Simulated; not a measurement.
# The band structure of honeycomb InSb monolayer

Honeycomb InSb monolayer, with a = 4.647 Å in the plane. The bands below were computed with PBE (a plane-wave cutoff of 420 eV and 12 × 12 × 1 k-points). Zero is the top of the valence band.

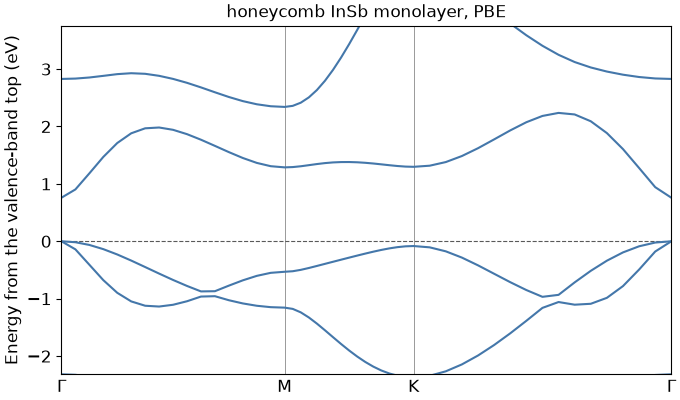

**Where on the path is the highest filled state?** At Γ.

**Where does the lowest empty state lie?** At Γ.

**Is the gap on this path direct, and how large is it?** Direct, 0.76 eV.

Spin–orbit coupling is left out.

Cost of the run (SCF, bands and DOS, PBE-D3(BJ), InSb, 2 atoms, k-mesh 12×12×1, cutoff 420 eV): 14 s of wall time on 2 threads of Arm Neoverse V1, shared host.
